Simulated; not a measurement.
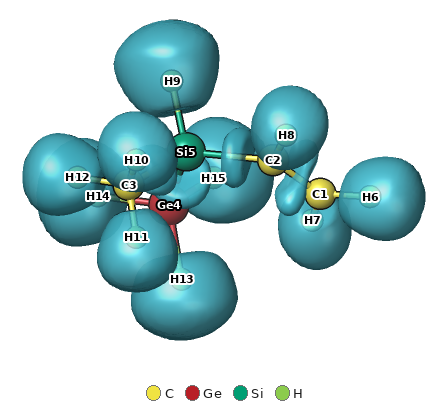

The picture shows: C3H10GeSi. Isosurface of the ELF at 0.85 (cyan), seen from one side. Only the valence region is drawn (cores and ρ < 0.01 e/Å³ removed).

Geometry: B3LYP/def2-SVP.

These are results of an electronic-structure code, isolated molecule in a Gaussian basis; Kohn-Sham density functional theory, functional PBE0, not measurements.

Input file:

```
crystal:
  periodic: [false, false, false]
  atoms:
    - symbol: C
      position_ang: [-1.357955, -1.900404, 0.575884]
    - symbol: C
      position_ang: [-1.052038, -1.117725, -0.468281]
    - symbol: C
      position_ang: [0.484925, 1.545822, -0.883361]
    - symbol: Ge
      position_ang: [-2.160700, 1.643997, 1.479774]
    - symbol: Si
      position_ang: [-1.204396, 0.758075, -0.541103]
    - symbol: H
      position_ang: [-1.236312, -2.989442, 0.542923]
    - symbol: H
      position_ang: [-1.746129, -1.495744, 1.518195]
    - symbol: H
      position_ang: [-0.669020, -1.612531, -1.373844]
    - symbol: H
      position_ang: [-2.121880, 1.115364, -1.670498]
    - symbol: H
      position_ang: [0.914803, 1.145756, -1.816618]
    - symbol: H
      position_ang: [1.193367, 1.337618, -0.065831]
    - symbol: H
      position_ang: [0.396102, 2.638541, -0.993170]
    - symbol: H
      position_ang: [-1.279088, 1.351965, 2.717334]
    - symbol: H
      position_ang: [-2.305110, 3.180098, 1.372410]
    - symbol: H
      position_ang: [-3.564942, 1.063752, 1.763689]
basis:
  gaussian: {orbitals: def2-SVPD}
hamiltonian: {xc: {name: PBE0}}
output: {forces: true, orbitals: {seedname: orbitals}}
```

Run with:

```sh
dft run input.yaml --threads 4 --pin off --max-ram 7830MiB --events-out events.jsonl --progress --plain --runs-dir runs
```

### Describe the localisation domains.

The surface consists of one region between bonded C–C atoms (shared pairs), two regions between bonded C–Si atoms (shared pairs), one region between bonded Ge–Si atoms (shared pairs) and ten regions around hydrogen nuclei.

Values along some short contacts:
C–C (1.34 Å): the ELF peaks at about 0.90 between the atoms (a multiple bond). C–Si (1.88 Å): the ELF peaks at about 1 between the atoms: localised, covalent bonding.

Timing: the run behind this (15 atoms in its input) took 7.2 s (wall time) on 4 threads of Arm Neoverse V1. The host was shared with other jobs. The program was a development build.
